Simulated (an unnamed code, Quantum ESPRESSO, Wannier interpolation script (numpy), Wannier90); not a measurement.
# Turning the moments of free-standing triangular Re monolayer, spacing 2.74 A

Aim: see how the Hall vector of free-standing triangular Re monolayer, spacing 2.74 A follows the direction of the moments.

Method: PBE, plane waves, spinors with spin–orbit coupling; Wannier interpolation on the unnamed code's states.

## Step 1: Set-up

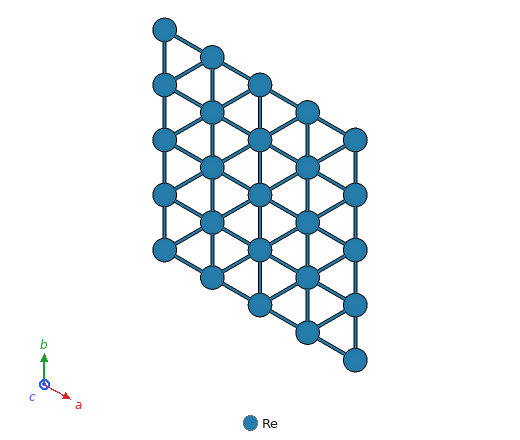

The cell as given, from above (rhenium blue). 4×4×1 cells are drawn. Some periodic images of atoms are drawn too.

The cell holds 1 atom: 1 Re. Cell: a = 2.740 Å, b = 2.740 Å, c = 14.000 Å, α = 90.0°, β = 90.0°, γ = 120.0°. model lattice. Vacuum lies along c.

 

## Step 2: The state with spin–orbit coupling, the unnamed code

Anomalous and spin Hall currents need spin–orbit coupling here, so the states are spinors from the start. The run fixes the density and the energy scale for the windows of the Wannier step. With the coupling on, the direction of the moments lowers the symmetry and decides which components may be finite. A path through the zone is solved too, as a test for the model.

Starting order: parallel moments, majority spin along (0.00, 0.00, 1.00).

Input file input.yaml:

```yaml
crystal:
  lattice:
    - [2.74, 0.0, 0.0]
    - [-1.37, 2.37291, 0.0]
    - [0.0, 0.0, 14.0]
  atoms:
    - { symbol: Re, position: [0.0, 0.0, 0.5], spin: 1.0, spin_axis: [0.0, 0.0, 1.0] }
kpoints:
  mp_grid: { grid: [9, 9, 1] }
  band_path:
    path:
      - [0.0, 0.0, 0.0]
      - [0.4999999689, 4.15e-08, 0.0]
      - [0.3333333126, 0.3333333955, 0.0]
      - [0.0, 0.0, 0.0]
    npoints: 15
scf:
  occupations: { method: fermi_dirac, width: 0.05 }
  n_extra_bands: 13
  max_iter: 120
hamiltonian:
  xc: pbe
  pseudopotentials: { kind: nc_fr }
magnetization:
  noncollinear: true
  spin_orbit: true
basis:
  ecutwfc: 780.0
output:
  write_bands: true
  eigenvalues: true
checkpoint:
  write: ck
```

Command:

```
> dft run input.yaml --threads 2 --pin off --max-ram 6144MiB --backend cpu --events-out ev --progress --plain --runs-dir out
```

Numbers of over 12 decimals in the logs are rounded to 6 here.

The program printed:

```text
Warning: basis.ecutwfc = 780 eV is below the records' recommended 979.609905 eV, and the density's cutoff is lower with it unless basis.ecutrho_ratio is high enough to keep the records' density cutoff: compare with a run at a higher cutoff
scf.n_extra_bands = 13 over 15 filled bands (N_el = 15.0): the run solves 28 bands
Engine: dft, aarch64-unknown-linux-gnu
Pseudopotentials: kind: nc_fr
[...]
k-point 0: bands = [... 11 lower, -2.2069, -1.9426, -1.8502, -1.1494, -1.0516, -0.0247, 0.2052, 1.3455, ... 9 higher]
  k-point 1: bands = [... 11 lower, -2.0794, -2.0459, -1.9584, -0.9413, -0.8567, -0.7360, -0.5531, 1.4251, ... 9 higher]
  k-point 2: bands = [... 11 lower, -2.4030, -2.1234, -2.0244, -1.5837, -1.3112, 0.2230, 0.3092, 1.1812, ... 9 higher]
  k-point 11: bands = [... 11 lower, -2.2680, -2.2639, -2.1917, -1.7809, -1.7063, -0.2352, 0.3612, 6.6693, ... 9 higher]
[key lines of the parts left out:]
SCF converged after 18 iterations
Magnetization: |M| = 0.3726 μB,  M = (-0.0000, +0.0000, +0.3726) μB
Free energy (F): -2363.437002 eV
Fermi energy:    -0.744208 eV
```

Elapsed: 28 s, on 2 threads of Arm Neoverse V2, shared host; peak memory 0.58 GiB.

This step gave:

- Fermi energy: -0.7442 eV
- magnetization: 0.3726 μB

The largest moment ends at 0.22 μB, far under the largest typed one.

The cutoff lies under the one recommended for these potentials, to save time; total energies need not be converged at it.

## Step 3: Wannier functions

Hall sums need up to millions of k-points, far too many to solve directly. Wannier functions carry the Hamiltonian from a coarse mesh to any point. States in the frozen window are kept exactly on the mesh, and the wide outer window gives the s and p orbitals states to project on.

Trial orbitals: Re 6s, Re 6p and Re 5d (18 spinor functions). The windows are counted from the Fermi energy of the run before: outer to 38.0 eV above it, frozen to 3.0 eV.

input.yaml, the sections that differ from step 2:

```yaml
kpoints:
  mp_grid: { grid: [9, 9, 1] }
checkpoint:
  read: ck
  post_process_only: true
output:
  wannier:
    kmesh: [6, 6, 1]
    projections:
      - { species: Re, l: s, shell: 6 }
      - { species: Re, l: p, shell: 6 }
      - { species: Re, l: d, shell: 5 }
    seedname: w
    disentanglement:
      window: [-7.67, 37.26]
      frozen_window: [-7.67, 2.26]
      conv_tol: 1.0e-07
      mix: 0.5
    minimise: true
    conv_tol: 1.0e-05
    max_iter: 1500
    write_tb: true
    ahc: { kmesh: [18, 18, 1], sigma_tolerance_s_per_cm: 10.0 }
# crystal, scf, hamiltonian, magnetization, basis: as in step 2
```

The program printed:

```text
[...]
Re: the file doesn't list 6p, so it is added from the neutral free atom
[...]
Crystal: 1 atoms, lattice volume = 91.025 Å³
Basis set: ecut = 780 eV, 4503 PW (Γ)
Bands: 28, of which v1, the nominal top of the filled ones, is band 15 counted from 1 (14 counted from 0)
Symmetry: 12 space group operations + 12 with time reversal
[...]
k-points: 12 of 81 (time reversal used)
[...]
WARN: <dir> 34 periodic images of 32 elements of H(R) lie 4.88e-4 to 1.95e-3 Å beyond their element's nearest image, near the 9.77e-4 Å window within which an element is shared among its images; whether they share it moves the interpolated H(k) by 1.2e-2 eV (Frobenius norm, root mean square over the Brillouin zone); at the model's own mesh points H(k) does not change
[key lines of the parts left out:]
Magnetization: |M| = 0.3726 μB,  M = (+0.0000, -0.0000, +0.3726) μB
Free energy (F): -2363.437002 eV
Fermi energy:    -0.744208 eV
```

The job ended after 98 s (2 threads; peak memory 0.96 GiB; 3.2 min of CPU time).

This step gave:

* gauge-invariant spread: 17.26 Å²
* total spread: 21.48 Å²
* line searches of the spread: 53
* subspace iterations: 369
* mean miss of frozen states between mesh points: 0.01124 eV

The run warns that some states missed the solver's threshold; the test on the path below shows whether that reached the model.

## Step 4: Berry-phase sums

The Berry curvature peaks sharply where spin–orbit coupling splits states near the Fermi energy, so the sum is repeated on finer meshes, and a temperature smooths the occupation step.

A script picks the subspace from the projections, lowers the spread by a short descent, and takes spin and orbital operators from the orthonormalised projections. Pairs of states closer than 0.02 eV are damped in the spin and orbital sums (the key broadening serves the optics alone). Meshes are rounded to multiples of the Wannier mesh, and the results are averaged over the point group, which imposes its zeros and equalities. The tops of the windows are set anew from the energies on the Wannier mesh. The key l_leaves_out drops the listed p shells from the orbital operator. The cell holds 14.0 Å along the normal, vacuum included. Logs give S/cm of that cell; tables and results give the sheet's conductance, and components with a current or field along the normal have no meaning. The axis is that of the majority spin, which the programs print as a positive magnetization.

Input file berry.in:

```
seed = w
model = projections
fermi_energy = -0.74421
temperature = 200
threads = 2
electrons = 7
moments = 0.000 -0.000 0.220
meshes = 66 66 1  150 150 1  222 222 1
reduce_mesh = true
outer_window = -7.67 37.01
frozen_window = -7.67 2.26
subspace_iterations = 15
spread_steps = 150
start = atomic
l_leaves_out = 2  # p shells of the metals
broadening = 0.05
plane = -0.5 -0.5 -0.0  1 0 0  0 1 0
plane_points = 61
node_window = 0.2
node_mesh = 14
tight_binding_limit = true
bands_file = bands.tsv
path = 0 0 0  0.49999997 4.15e-08 0  0.33333331 0.3333334 0  0 0 0
check_window = 1.5
```

Command:

```
> python berry.py berry.in
```

The program printed:

```text
Wannier interpolation of Berry-phase quantities

 bands 120, functions 18, k-points 36 (6 6 1), neighbours 8
 states in the outer window: 92 to 111; frozen: 10 to 14
 subspace: Omega_I = 17.3176 A^2 after 15 iterations; least singular value of the projections 5.62e-02; spread descent 150 steps; share on the trial orbitals 0.9380
 total spread 21.7861 A^2
   n      centre (A)                     spread (A^2)
   1   -0.0147    0.0111    6.9990     1.0779
   2   -0.0138   -0.0269    6.9991     1.0986
   3    0.4484   -0.2783    6.3642     1.2735
   4    0.2630    0.4672    6.3624     1.2777
   5   -0.4917   -0.1206    7.6746     1.2590
   6   -0.5371    0.0196    7.5444     1.2868
[...]
sums are averaged over 24 operations of the point group (12 with time reversal)
 Fermi level of the model for 7 electrons at 200 K: -0.6883 eV (+56 meV from the typed one)

 bands on the path within 1.5 eV of the Fermi level: miss against the run's own, r.m.s. 15.7 meV, largest 84 meV (489 levels)
 model ready after 5 s

 anomalous Hall conductivity at the Fermi level (S/cm)
   mesh            T = 0: yz          zx          xy    |  T: yz          zx          xy       seconds   points summed
   66   66    1          0.0         0.0       -35.1  |         0.0         0.0       -78.7       1.1      4356
  150  150    1          0.0         0.0       -49.8  |         0.0         0.0       -94.4       0.6      2340
  222  222    1          0.0         0.0       -41.7  |         0.0         0.0      -101.3       1.2      4788
 mesh 66 66 1: spin Hall z:xy x:yz y:zx     205.1      17.5      76.2; orbital    1280.5    -319.7     433.5; Nernst   0.000   0.000  -2.732
 mesh 150 150 1: spin Hall z:xy x:yz y:zx     202.0      17.1      79.4; orbital    1273.9    -320.0     435.6; Nernst   0.000   0.000  -2.902
 mesh 222 222 1: spin Hall z:xy x:yz y:zx     202.3      17.2      79.6; orbital    1273.5    -319.9     433.5; Nernst   0.000   0.000  -3.033
 without the off-diagonal position elements, mesh 150 150 1, at T:         0.0         0.0      -111.7
 largest part removed by the averaging on the shifted mesh 66 66 1 (noise of model and mesh): ahc 0, shc 32, ohc 101

 at the Fermi level, T = 200 K: states below 7.000, density of states 2.550 /eV a cell
 anomalous Nernst conductivity yz zx xy (A/(m K)):     0.000     0.000    -3.033
 plasma energies xx yy zz (eV):    4.936    4.936    0.000
 spin moment of the model (muB):    0.000    0.000    0.389
 orbital moment about the atoms (muB):   0.0000   0.0000  -0.0210
 spin Hall conductivity ((hbar/e) S/cm); rows current, columns field
   x         0.0        0.0        0.0
             0.0        0.0       17.2
             0.0      -79.6        0.0
   y         0.0        0.0      -17.2
             0.0        0.0        0.0
            79.6        0.0        0.0
   z         0.0      202.3        0.0
          -202.3        0.0        0.0
             0.0        0.0        0.0
 orbital (atom-centred) Hall conductivity ((hbar/e) S/cm); rows current, columns field
   x         0.0        0.0        0.0
             0.0        0.0     -319.9
             0.0     -433.5        0.0
   y         0.0        0.0      319.9
             0.0        0.0        0.0
           433.5        0.0        0.0
   z         0.0     1273.5        0.0
         -1273.5        0.0        0.0
             0.0        0.0        0.0
[...]
curvature map on 61 x 61 points: largest |Omega| x y z (A^2)        0.1        0.2      108.4

 touching points of neighbouring bands within 0.2 eV: 0 found (0 s; the search isn't exhaustive)
    k (fractional)              lower band  E-EF (eV)  Chern number

 done after 9 s
```

It took 9 s on 2 threads; peak memory 0.35 GiB; 12 s of CPU time.

Counting electrons on the dense mesh moves the Fermi energy by +56 meV from the typed one; the mesh and smearing of the self-consistent run and the miss of the model all enter. All sums of the script use the moved value.

The model follows the run's bands within 1.5 eV of the Fermi energy to 16 meV r.m.s. and 84 meV at worst, inside the 50 and 400 meV that were set as limits.

On the meshes from coarse to fine the Hall conductance at 200 K reads -0.284, -0.341 and -0.366 e²/h. The last step changes it by about 7 %.

On the meshes from coarse to fine the spin Hall component z:xy at 200 K reads 0.741, 0.730 and 0.731 (hbar/e) e²/h. The last step changes it by under 1 %, so at the Fermi energy the sum has settled for this model.

T = 200 K, mesh [222, 222, 1]. Anomalous Hall conductivity, xy against shift of the Fermi energy, zero at the neutral filling:

```
shift of the Fermi energy (eV)  anomalous Hall conductivity, xy (e²/h)
                          -1.4                                   0.859
                          -1.2                                   0.424
                          -1.0                                  -0.166
                          -0.8                                  -0.679
                          -0.6                                  -0.185
                          -0.4                                   -0.47
                          -0.2                                  -0.259
                           0.0                                  -0.366
                           0.2                                    1.48
                           0.4                                    2.43
                           0.6                                   0.853
                           0.8                                   0.026
                           1.0                                  -0.424
                           1.2                                  -0.469
                           1.4                                  -0.111
```

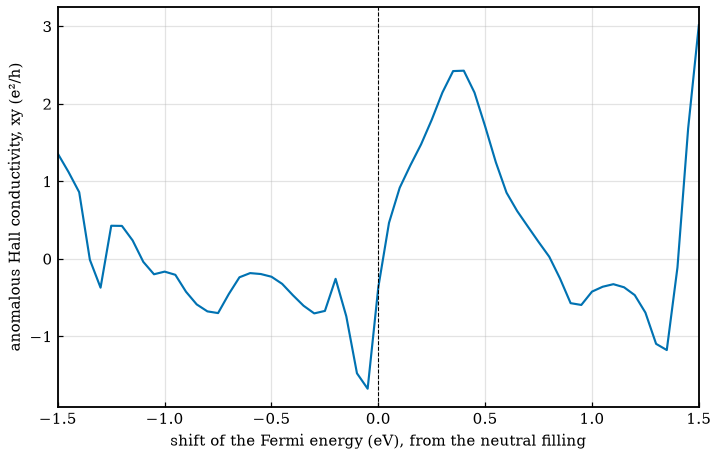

Anomalous Hall conductivity, xy, plotted against shift of the Fermi energy.

T = 200 K, mesh [222, 222, 1]. Spin Hall conductivity, z:xy against shift of the Fermi energy, zero at the neutral filling:

```
shift of the Fermi energy (eV)  spin Hall conductivity, z:xy ((hbar/e) e²/h)
                          -1.4                                        -0.978
                          -1.2                                         -1.37
                          -1.0                                         -1.21
                          -0.8                                         -1.02
                          -0.6                                        -0.949
                          -0.4                                        -0.582
                          -0.2                                         0.331
                           0.0                                         0.731
                           0.2                                         0.837
                           0.4                                          1.06
                           0.6                                         0.414
                           0.8                                        -0.194
                           1.0                                        -0.806
                           1.2                                        -0.709
                           1.4                                        -0.897
```

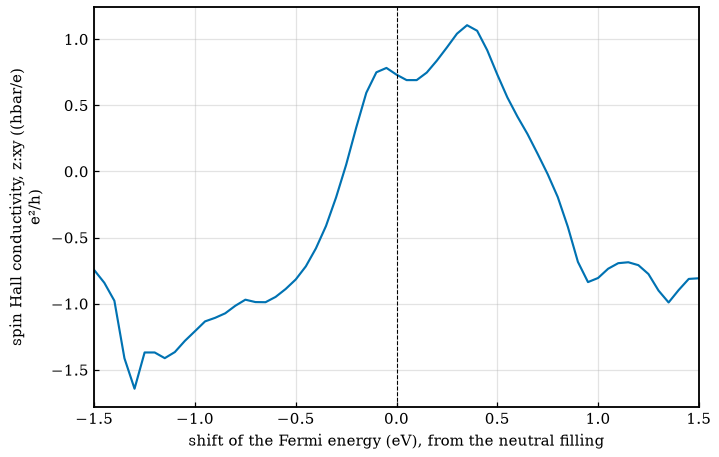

Spin Hall conductivity, z:xy against shift of the Fermi energy.

## Step 5: The state with spin–orbit coupling, the unnamed code

The moments are set along another axis, and the chain is run anew.

Starting order: parallel moments, majority spin along (1.00, 0.00, 0.00).

input.yaml, the sections that differ from step 3:

```yaml
crystal:
  lattice:
    - [2.74, 0.0, 0.0]
    - [-1.37, 2.37291, 0.0]
    - [0.0, 0.0, 14.0]
  atoms:
    - { symbol: Re, position: [0.0, 0.0, 0.5], spin: 1.0, spin_axis: [1.0, 0.0, 0.0] }
kpoints:
  mp_grid: { grid: [9, 9, 1] }
  band_path:
    path:
      - [0.0, 0.0, 0.0]
      - [0.4999999689, 4.15e-08, 0.0]
      - [0.3333333126, 0.3333333955, 0.0]
      - [0.0, 0.0, 0.0]
    npoints: 15
output:
  write_bands: true
  eigenvalues: true
checkpoint:
  write: ck
# scf, hamiltonian, magnetization, basis: as in step 3
```

Command:

```
> dft run input.yaml --threads 2 --pin off --max-ram 6144MiB --backend cpu --events-out ev --progress --plain --runs-dir out
```

The program printed:

```text
[...]
Crystal: 1 atoms, lattice volume = 91.025 Å³
Basis set: ecut = 780 eV, 4503 PW (Γ)
Bands: 28, of which v1, the nominal top of the filled ones, is band 15 counted from 1 (14 counted from 0)
Symmetry: 4 space group operations + 4 with time reversal
[...]
k-points: 25 of 81
Projection manifold: j_resolved (fully-relativistic pseudo-atomic orbitals)
[...]
k-point 0: bands = [... 11 lower, -2.2037, -1.9005, -1.9002, -1.0957, -1.0933, -0.0369, 0.2154, 1.4125, ... 9 higher]
  k-point 1: bands = [... 11 lower, -2.0801, -2.0464, -1.9558, -0.9355, -0.8619, -0.7415, -0.5425, 1.4240, ... 9 higher]
  k-point 2: bands = [... 11 lower, -2.3865, -2.1830, -1.8859, -1.7098, -1.2626, 0.2048, 0.3320, 1.1637, ... 9 higher]
  k-point 24: bands = [... 11 lower, -2.9361, -2.7743, -2.7062, -0.9847, -0.4988, -0.1917, 0.0976, 4.0794, ... 9 higher]
[key lines of the parts left out:]
SCF converged after 17 iterations
Magnetization: |M| = 0.4246 μB,  M = (+0.4246, -0.0000, +0.0000) μB
Free energy (F): -2363.437459 eV
Fermi energy:    -0.744347 eV
```

Elapsed: 39 s, on 2 threads; peak memory 0.65 GiB.

Read from the output:

- Fermi energy: -0.7443 eV
- magnetization: 0.4246 μB

The run ends ferromagnetic, in the typed pattern.

(Continued in part 2 of 2.)

[Logs and program files are shortened in this print: banners, set-up blocks, solver, clock and traceback lines can be left out without a mark of their own.]

[Logs are printed without paths, hosts, clocks, repeated set-up lines and the standing remarks that a program may print on its own settings, such as how far it seeks lower states.]

[Hosts, paths, dates, database ids (printed as entryN), source tags and the programs' standing remarks are cut or masked in the printed files.]

[Where a cell is said to come from a database of computed structures, the database is the Materials Project.]

[Lattice constants of own cells that a recipe calls measured were typed without a cited source.]

[This study's Quantum ESPRESSO runs used version 7.5.]
